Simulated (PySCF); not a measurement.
C₆H₁₄BNSi

The calculation's input:

```
{"job": {"kind": "nmr", "xc": "PBE0", "basis": "pcSseg-1"}, "charge": 0, "multiplicity": 1}
C     -3.192963     1.022751     0.196632
N     -1.850193     0.615021    -0.129802
B     -1.134919     1.039008    -1.240398
C      0.336274     0.564084    -1.347451
C      0.783231    -0.443703    -0.593380
C      2.177037    -0.973626    -0.627265
Si     3.234569    -0.149154     0.731787
C     -0.166299    -1.133703     0.350937
C     -1.220981    -0.181899     0.909067
H     -3.576617     1.671416    -0.586504
H     -3.214174     1.568478     1.146839
H     -3.855214     0.154508     0.289563
H     -1.653092     1.726750    -2.037522
H      1.027389     1.021095    -2.046482
H      2.632059    -0.771703    -1.597948
H      2.172591    -2.055892    -0.483012
H      2.605617    -0.350100     2.040646
H      4.560216    -0.774038     0.736841
H      3.350006     1.282454     0.457819
H      0.381539    -1.581337     1.182848
H     -0.660577    -1.946765    -0.193540
H     -0.752360     0.488873     1.646485
H     -1.987893    -0.765533     1.431560
```

Run with:

```sh
OMP_NUM_THREADS=1 python probes_run.py task.json out
```

Geometry: GFN2-xTB.

Computed with PBE0/pcSseg-1, SCF density, gas phase, non-relativistic in PySCF 2.14.0.

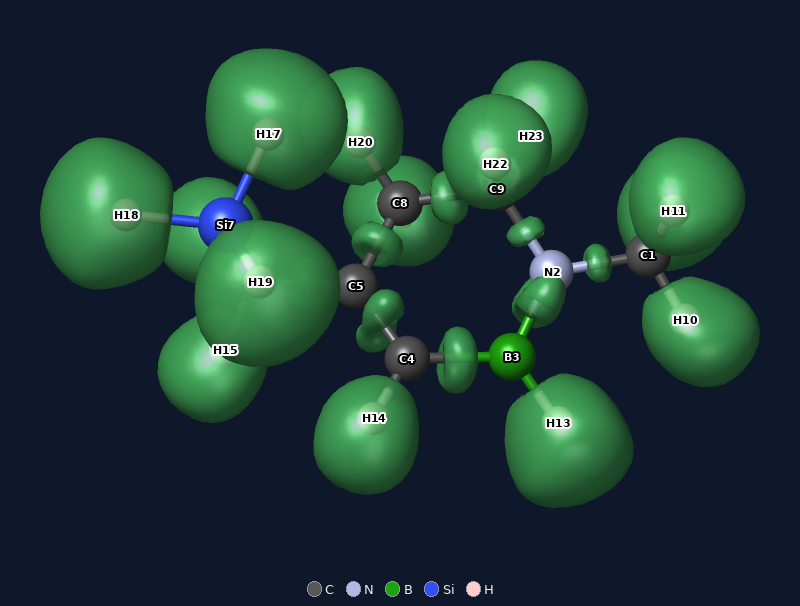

Figure 1. Isosurface of the electron localisation function at 0.85 (green), seen at a tilt. Core shells and regions of very low density are left out.

Q: What do the ELF domains correspond to?

A: The surface consists of one region between bonded B–C atoms (shared pairs), one region between bonded B–N atoms (shared pairs), four regions between bonded C–C atoms (shared pairs), two regions between bonded C–N atoms (shared pairs), one region between bonded C–Si atoms (shared pairs) and 14 regions around hydrogen nuclei. Profiles from the grid: C–C (1.34 Å): the ELF peaks at about 0.95 between the atoms; a multiple bond. B–N (1.39 Å): the ELF peaks at about 0.90 between the atoms, as expected for a polar covalent bond.

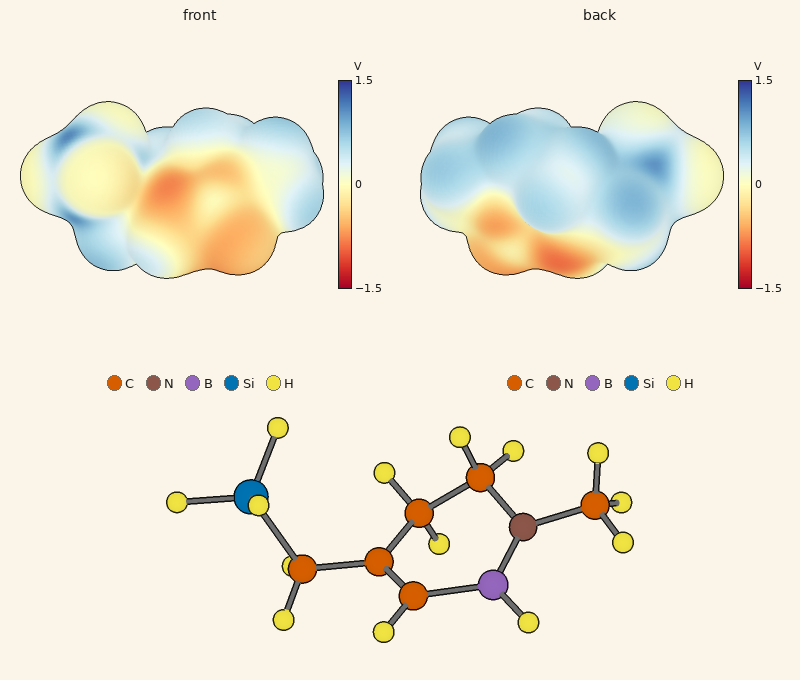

Figure 2. The electrostatic potential painted on the density surface at 0.002 e/bohr³, seen from the front and from behind; the colour scale runs from red (negative) to blue (positive). The bare structure is drawn below in the same view.

Q: Which sites attract a positive test charge, and which a negative one?

A: A positive charge is drawn to the negative regions and a negative charge to the positive ones. The most negative region (about −0.8 V) lies over the π face of C4, the most positive (about +1.0 V) over Si7.

Q: What dipole moment does the calculation give?

A: Its dipole moment is 1.85 D.

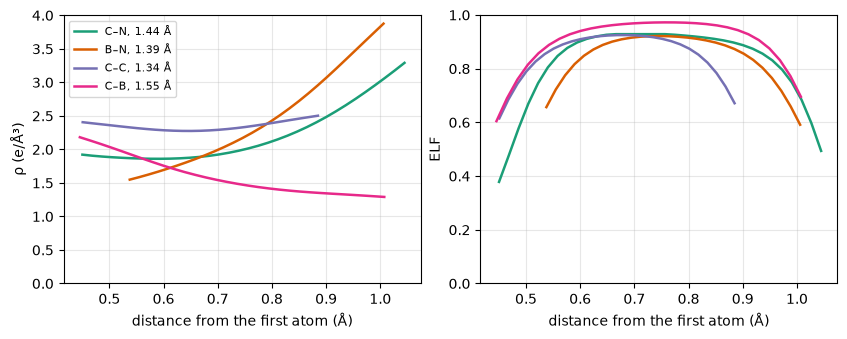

Figure 3. Electron density and ELF along straight lines between neighbouring atoms. The curves leave out the atomic cores.

Q: Compare the contacts.

A: C–N (1.44 Å): ρ at the midpoint is about 2 e/Å³; the ELF peaks at about 0.95 between the atoms (localised, covalent bonding).
B–N (1.39 Å): ρ is about 2 e/Å³ halfway; the ELF peaks at about 0.90 between the atoms; a short, strongly polar bond.
C–C (1.34 Å): the density is about 2.3 e/Å³ at the midpoint; the ELF peaks at about 0.95 between the atoms: a multiple bond.
C–B (1.55 Å): ρ is about 1.4 e/Å³ halfway; the ELF peaks at about 1 between the atoms: a covalent bond.

The PBE0/pcSseg-1 NMR shielding run behind this (23 atoms in its input) needed 2 min of wall time on one thread of Arm Neoverse N1, with a peak memory of 1 GiB. The host was shared, so the time is rough.
